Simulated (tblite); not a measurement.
Si₂PNH₈: geometry relaxation (part 1 of 2)

The run: geometry relaxation of Si₂PNH₈. Method and program: GFN2-xTB geometry optimisation, gas phase (tblite 0.8.0).

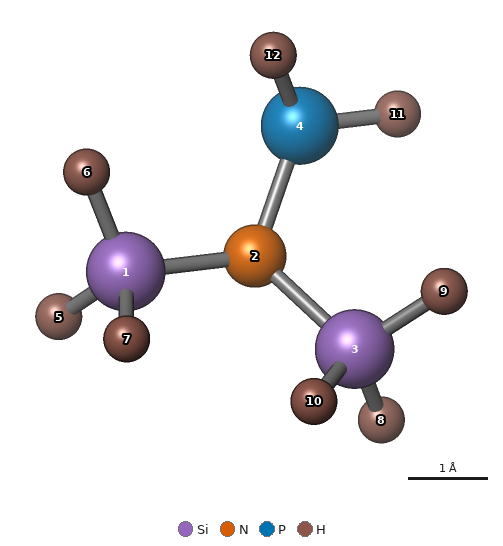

*The input geometry (ball-and-stick view, seen at a tilt; atoms are numbered from 1 in the order of the input).*

Bond lengths as drawn: H–P 1.37 to 1.38 Å, H–Si 1.38 to 1.44 Å, N–P 1.78 Å and N–Si 1.79 to 1.86 Å.

**Input file**
```
{"job": {"kind": "relax", "xc": "GFN2-xTB", "basis": "xTB"}, "charge": 0, "multiplicity": 1}
Si    -0.531512     0.580351     0.580296
N      0.247050     0.223252    -0.986329
Si     0.790600    -1.537610    -1.231603
P      1.338575     1.461286    -1.655512
H     -1.928740     0.765888     0.405934
H      0.047823     1.755202     1.130746
H     -0.336766    -0.498938     1.498379
H     -0.070819    -2.130927    -2.214746
H      2.116640    -1.530556    -1.714379
H      0.717745    -2.204755    -0.028730
H      1.907827     1.202719    -2.870132
H      2.161014     2.070010    -0.726213
```

The first line tells a small driver script what to run in tblite; the rest is the geometry in Å.

Launch command:
```bash
OMP_NUM_THREADS=1 python <driver script> task.json out
```

**Log**
```
step      E/eV     max force
  0    -352.44781    4.499
  1    -353.04520    4.087
  2    -353.72084    1.832
  3    -353.91682    1.413
  4    -354.04461    1.281
  5    -354.15998    0.857
  6    -354.22737    0.981
  7    -354.25849    0.702
  8    -354.28886    0.525
  9    -354.30189    0.401
 10    -354.32576    0.494
 11    -354.33903    0.435
 12    -354.35830    0.452
 13    -354.36779    0.292
 14    -354.37553    0.271
 15    -354.38165    0.200
 16    -354.38698    0.196
 17    -354.39186    0.207
 18    -354.39680    0.234
 19    -354.40166    0.204
 20    -354.40551    0.156
 21    -354.40792    0.131
 22    -354.41024    0.136
 23    -354.41347    0.176
 24    -354.41666    0.173
 25    -354.41839    0.113
 26    -354.41897    0.045
 27    -354.41922    0.046
 28    -354.41958    0.075
 29    -354.42015    0.096
 30    -354.42071    0.073
 31    -354.42099    0.030
 32    -354.42109    0.026
 33    -354.42118    0.030
 34    -354.42137    0.056
 35    -354.42171    0.077
 36    -354.42213    0.072
 37    -354.42243    0.037
 38    -354.42257    0.029
 39    -354.42265    0.030
 40    -354.42278    0.039
 41    -354.42301    0.053
 42    -354.42333    0.052
 43    -354.42366    0.052
 44    -354.42392    0.038
 45    -354.42413    0.044
 46    -354.42436    0.049
 47    -354.42466    0.050
 48    -354.42506    0.057
 49    -354.42554    0.067
 50    -354.42605    0.069
 51    -354.42653    0.061
 52    -354.42710    0.072
 53    -354.42815    0.097
 54    -354.43047    0.190
 55    -354.43386    0.342
 56    -354.43035    0.612
 57    -354.44874    0.142
 58    -354.45374    0.162
 59    -354.45627    0.280
 60    -354.45885    0.183
 61    -354.46367    0.157
 62    -354.47597    0.138
 63    -354.47983    0.165
 64    -354.48116    0.182
 65    -354.48309    0.098
 66    -354.48407    0.088
 67    -354.48516    0.076
 68    -354.48658    0.100
 69    -354.48762    0.099
 70    -354.48863    0.082
 71    -354.48917    0.052
 72    -354.48953    0.060
 73    -354.48995    0.083
 74    -354.49070    0.091
 75    -354.49186    0.097
 76    -354.49292    0.066
 77    -354.49340    0.064
 78    -354.49362    0.038
 79    -354.49385    0.051
 80    -354.49418    0.051
 81    -354.49450    0.061
 82    -354.49475    0.072
 83    -354.49497    0.067
 84    -354.49520    0.049
 85    -354.49541    0.037
 86    -354.49556    0.026
 87    -354.49563    0.018
 88    -354.49568    0.020
 89    -354.49575    0.024
 90    -354.49584    0.032
 91    -354.49596    0.025
 92    -354.49605    0.019
 93    -354.49611    0.014
 94    -354.49615    0.022
 95    -354.49619    0.021
 96    -354.49622    0.013
 97    -354.49625    0.015
 98    -354.49628    0.016
 99    -354.49633    0.021
100    -354.49636    0.019
101    -354.49639    0.015
102    -354.49642    0.014
103    -354.49644    0.014
104    -354.49647    0.018
105    -354.49650    0.019
106    -354.49653    0.016
107    -354.49656    0.015
108    -354.49659    0.014
109    -354.49664    0.015
110    -354.49668    0.017
111    -354.49673    0.019
112    -354.49678    0.021
113    -354.49684    0.022
114    -354.49691    0.024
115    -354.49701    0.033
116    -354.49716    0.039
117    -354.49735    0.037
118    -354.49759    0.038
119    -354.49782    0.048
120    -354.49800    0.053
121    -354.49818    0.059
122    -354.49842    0.066
123    -354.49868    0.057
124    -354.49880    0.033
125    -354.49874    0.036
126    -354.49888    0.011
127    -354.49889    0.008
128    -354.49890    0.009
129    -354.49891    0.009
130    -354.49892    0.006
```

**Trajectory as extended XYZ (Å, eV, eV/Å), 27 frames, from step=0 to step=130**
```
12
Properties=species:S:1:pos:R:3:forces:R:3 step=0 energy=-352.44781
Si   -0.5315    0.5804    0.5803    0.6030  -0.0490  -1.1410
N     0.2470    0.2233   -0.9863    1.9890  -1.5000   0.0600
Si    0.7906   -1.5376   -1.2316   -1.0210   2.3550  -0.9890
P     1.3386    1.4613   -1.6555   -3.7340   2.5050   0.1480
H    -1.9287    0.7659    0.4059   -0.8560   0.0690  -0.3570
H     0.0478    1.7552    1.1307    0.4390   0.7860   0.3100
H    -0.3368   -0.4989    1.4984    0.1730  -0.5900   0.4220
H    -0.0708   -2.1309   -2.2147   -0.4240  -0.0950  -0.3760
H     2.1166   -1.5306   -1.7144    1.1530   0.0870  -0.4120
H     0.7177   -2.2048   -0.0287   -0.1190  -1.0500   1.8670
H     1.9078    1.2027   -2.8701    0.8930  -1.2410   0.4810
H     2.1610    2.0700   -0.7262    0.9040  -1.2780  -0.0140
12
Properties=species:S:1:pos:R:3:forces:R:3 step=5 energy=-354.15998
Si   -0.5034    0.5820    0.5367    0.0370   0.1380   0.0610
N     0.4221    0.2227   -0.9306    0.0830  -0.6130   0.2730
Si    0.7986   -1.4991   -1.2595   -0.1000   0.6470   0.1720
P     1.0521    1.6664   -1.6833    0.6260  -0.4400   0.1360
H    -1.9539    0.7656    0.3537    0.2220  -0.0230  -0.2470
H     0.0758    1.7962    1.1296   -0.0380  -0.0130  -0.0970
H    -0.3229   -0.5170    1.4947    0.0300   0.0450  -0.1490
H    -0.1118   -2.1169   -2.2416    0.0430   0.2590   0.1110
H     2.1719   -1.5168   -1.7409    0.1350   0.0160  -0.1210
H     0.7087   -2.2300    0.0233    0.0010   0.1800  -0.2930
H     1.9308    1.1026   -2.7070   -0.5130   0.0190   0.6860
H     2.1916    1.9002   -0.7875   -0.5260  -0.2140  -0.5320
12
Properties=species:S:1:pos:R:3:forces:R:3 step=10 energy=-354.32576
Si   -0.4944    0.5952    0.5528   -0.1220   0.0700   0.3010
N     0.4605    0.1956   -0.8553   -0.0160   0.0190   0.1020
Si    0.8189   -1.4502   -1.2684    0.2740  -0.3850   0.1420
P     1.0168    1.6151   -1.6489    0.0620   0.1810  -0.1950
H    -1.9202    0.7650    0.2787    0.0210   0.0310  -0.1800
H     0.0788    1.8199    1.1138   -0.0240   0.0550  -0.0050
H    -0.3143   -0.5178    1.4738   -0.0040  -0.0550   0.0920
H    -0.1069   -2.0433   -2.2229   -0.1480   0.1280  -0.1950
H     2.1922   -1.5048   -1.7690    0.0100   0.0740  -0.0720
H     0.7090   -2.2019   -0.0148    0.0480   0.0310  -0.0590
H     1.8696    1.0389   -2.6041   -0.1480  -0.2270  -0.0800
H     2.1493    1.8442   -0.8480    0.0470   0.0770   0.1490
12
Properties=species:S:1:pos:R:3:forces:R:3 step=15 energy=-354.38165
Si   -0.5019    0.6045    0.6035    0.1000  -0.0870  -0.1500
N     0.4793    0.1763   -0.7878    0.1210   0.1240  -0.0220
Si    0.8557   -1.4598   -1.2661   -0.0920   0.0960  -0.0510
P     1.0050    1.5852   -1.6435   -0.0690  -0.1120   0.0620
H    -1.8957    0.7763    0.1866    0.0350   0.0210   0.0300
H     0.0708    1.8569    1.1137   -0.0920  -0.0650   0.0590
H    -0.3165   -0.5332    1.5008   -0.0970   0.1020   0.1030
H    -0.1219   -1.9491   -2.2500    0.0880   0.0850  -0.0060
H     2.2193   -1.4788   -1.8111   -0.0970   0.0180   0.0230
H     0.7266   -2.2036   -0.0233    0.0750  -0.1520   0.0480
H     1.8008    0.9313   -2.5943    0.0080  -0.0450  -0.0290
H     2.1380    1.8499   -0.8410    0.0220   0.0150  -0.0670
12
Properties=species:S:1:pos:R:3:forces:R:3 step=20 energy=-354.40551
Si   -0.4916    0.5927    0.6019   -0.0940   0.0610   0.1020
N     0.5277    0.1769   -0.7512   -0.0180  -0.1160   0.1040
Si    0.8542   -1.4557   -1.2568    0.0120  -0.0570   0.0490
P     0.9986    1.5640   -1.6489    0.0550   0.0500  -0.0600
H    -1.8686    0.7872    0.1506   -0.0410  -0.0260  -0.0110
H     0.0330    1.8496    1.1362    0.0150   0.0360   0.0570
H    -0.3545   -0.5047    1.5523   -0.0470  -0.0010   0.0270
H    -0.1098   -1.8747   -2.2762   -0.0400  -0.0180  -0.0060
H     2.2012   -1.4585   -1.8248    0.0660  -0.0180  -0.0090
H     0.7641   -2.2490   -0.0316    0.0050  -0.0100  -0.1040
H     1.7650    0.8681   -2.5959    0.0560   0.0770  -0.0230
H     2.1404    1.8603   -0.8677    0.0300   0.0220  -0.1260
12
Properties=species:S:1:pos:R:3:forces:R:3 step=25 energy=-354.41839
Si   -0.5051    0.6009    0.6238    0.0480  -0.0130  -0.0320
N     0.5549    0.1666   -0.7031    0.0380   0.0990  -0.0380
Si    0.8589   -1.4588   -1.2542    0.0350   0.0480  -0.0350
P     0.9965    1.5441   -1.6560   -0.0380  -0.0500   0.0540
H    -1.8714    0.7838    0.1306   -0.0060  -0.0090   0.0090
H     0.0142    1.8562    1.1717   -0.0060   0.0110   0.0030
H    -0.3982   -0.4853    1.5924   -0.0310  -0.0150  -0.0120
H    -0.1112   -1.8405   -2.2862   -0.0120  -0.0150   0.0310
H     2.2058   -1.4555   -1.8307    0.0200  -0.0120   0.0030
H     0.7859   -2.2920   -0.0631   -0.0380  -0.0460   0.0210
H     1.7699    0.8614   -2.6084   -0.0320  -0.0160  -0.0060
H     2.1592    1.8751   -0.9291    0.0240   0.0170   0.0020
12
Properties=species:S:1:pos:R:3:forces:R:3 step=30 energy=-354.42071
Si   -0.4993    0.6014    0.6230   -0.0210  -0.0010   0.0210
N     0.5704    0.1727   -0.6963   -0.0040  -0.0640   0.0330
Si    0.8688   -1.4530   -1.2541   -0.0230  -0.0250   0.0260
P     0.9939    1.5442   -1.6517    0.0410   0.0560  -0.0230
H    -1.8664    0.7798    0.1283    0.0050   0.0010  -0.0100
H     0.0084    1.8595    1.1765    0.0030  -0.0050  -0.0030
H    -0.4148   -0.4870    1.5912    0.0030  -0.0150  -0.0130
H    -0.1139   -1.8353   -2.2750    0.0110   0.0100   0.0100
H     2.2152   -1.4579   -1.8317    0.0070  -0.0020   0.0100
H     0.7764   -2.3043   -0.0727   -0.0050   0.0180  -0.0100
H     1.7533    0.8532   -2.6093   -0.0170   0.0200  -0.0210
H     2.1674    1.8826   -0.9404    0.0010   0.0070  -0.0200
12
Properties=species:S:1:pos:R:3:forces:R:3 step=35 energy=-354.42171
Si   -0.5009    0.5991    0.6254    0.0120  -0.0050  -0.0240
N     0.5780    0.1717   -0.6891    0.0120   0.0670  -0.0230
Si    0.8688   -1.4544   -1.2489    0.0230   0.0220  -0.0040
P     0.9977    1.5499   -1.6498   -0.0460  -0.0550   0.0290
H    -1.8661    0.7789    0.1245    0.0140   0.0000  -0.0050
H     0.0075    1.8575    1.1785   -0.0040  -0.0150   0.0040
H    -0.4209   -0.4953    1.5873    0.0010  -0.0040  -0.0060
H    -0.1127   -1.8330   -2.2700   -0.0090   0.0040  -0.0150
H     2.2170   -1.4610   -1.8243   -0.0080  -0.0040   0.0140
H     0.7700   -2.3080   -0.0726   -0.0040  -0.0040   0.0280
H     1.7436    0.8625   -2.6208   -0.0140   0.0060   0.0010
H     2.1772    1.8879   -0.9525    0.0240  -0.0120   0.0020
12
Properties=species:S:1:pos:R:3:forces:R:3 step=40 energy=-354.42278
Si   -0.4992    0.5946    0.6251   -0.0010   0.0040   0.0100
N     0.5940    0.1761   -0.6781   -0.0190  -0.0340  -0.0040
Si    0.8729   -1.4509   -1.2409   -0.0050  -0.0130  -0.0070
P     0.9932    1.5518   -1.6411    0.0210   0.0300  -0.0120
H    -1.8572    0.7785    0.1098   -0.0100  -0.0020  -0.0070
H     0.0045    1.8517    1.1813    0.0010   0.0020   0.0280
H    -0.4274   -0.5077    1.5783   -0.0040   0.0050   0.0050
H    -0.1110   -1.8190   -2.2659    0.0100   0.0070   0.0030
H     2.2207   -1.4640   -1.8132    0.0130  -0.0050   0.0060
H     0.7610   -2.3086   -0.0666    0.0050   0.0190  -0.0020
H     1.7163    0.8669   -2.6303   -0.0090   0.0020  -0.0120
H     2.1916    1.8866   -0.9706   -0.0020  -0.0160  -0.0090
12
Properties=species:S:1:pos:R:3:forces:R:3 step=45 energy=-354.42413
Si   -0.4986    0.5922    0.6249   -0.0120  -0.0040   0.0010
N     0.5965    0.1776   -0.6789    0.0010   0.0440  -0.0010
Si    0.8790   -1.4514   -1.2348    0.0130   0.0340   0.0050
P     0.9943    1.5614   -1.6332   -0.0080  -0.0140  -0.0020
H    -1.8502    0.7748    0.0922   -0.0110   0.0170   0.0080
H     0.0000    1.8381    1.2111    0.0010  -0.0020  -0.0040
H    -0.4395   -0.5176    1.5692   -0.0020  -0.0100   0.0150
H    -0.1046   -1.8024   -2.2655    0.0250  -0.0200  -0.0020
H     2.2351   -1.4750   -1.7888   -0.0090  -0.0010  -0.0020
H     0.7529   -2.2959   -0.0520    0.0030   0.0010  -0.0220
H     1.6759    0.8844   -2.6569   -0.0150  -0.0160  -0.0060
H     2.2186    1.8696   -0.9995    0.0130  -0.0270   0.0100
12
Properties=species:S:1:pos:R:3:forces:R:3 step=50 energy=-354.42605
Si   -0.5055    0.5893    0.6302   -0.0140   0.0100   0.0210
N     0.5960    0.1946   -0.6754   -0.0330  -0.0550   0.0260
Si    0.8930   -1.4327   -1.2271   -0.0110  -0.0260  -0.0020
P     0.9980    1.5735   -1.6276    0.0340   0.0210   0.0140
H    -1.8474    0.7814    0.0746   -0.0010   0.0180   0.0380
H    -0.0073    1.8204    1.2489   -0.0090  -0.0060  -0.0300
H    -0.4582   -0.5301    1.5677   -0.0060   0.0140  -0.0320
H    -0.0777   -1.7894   -2.2669    0.0130  -0.0040  -0.0230
H     2.2534   -1.4863   -1.7632    0.0210   0.0480  -0.0090
H     0.7477   -2.2783   -0.0498    0.0000  -0.0160   0.0220
H     1.6117    0.8880   -2.6894   -0.0110   0.0000   0.0080
H     2.2556    1.8256   -1.0342    0.0180  -0.0040  -0.0340
12
Properties=species:S:1:pos:R:3:forces:R:3 step=55 energy=-354.43386
Si   -0.5487    0.5867    0.6558    0.1320  -0.0160  -0.2050
N     0.5666    0.2226   -0.6494    0.1850   0.1020  -0.2680
Si    0.9276   -1.3978   -1.1979    0.0850  -0.0350  -0.0170
P     1.0420    1.6059   -1.5837   -0.0930  -0.2410   0.0980
H    -1.8608    0.8330    0.0743   -0.1620   0.0260   0.0010
H    -0.0319    1.7621    1.3326    0.0570   0.2090   0.0870
H    -0.5218   -0.5694    1.5313   -0.0530  -0.1460   0.1030
H     0.0327   -1.7716   -2.3038    0.0160   0.0530   0.0600
H     2.3173   -1.4610   -1.6789   -0.1010   0.1040   0.0760
H     0.7349   -2.2414   -0.0219    0.0040  -0.0020  -0.0540
H     1.4002    0.9290   -2.7683   -0.0800   0.0210   0.0750
H     2.4013    1.6577   -1.2024    0.0080  -0.0750   0.0450
```

Run time: the GFN2-xTB geometry optimisation behind this (12 atoms in its input) took 1.6 s on one thread of Arm Neoverse V2. The host was shared with other jobs, which can slow a run.
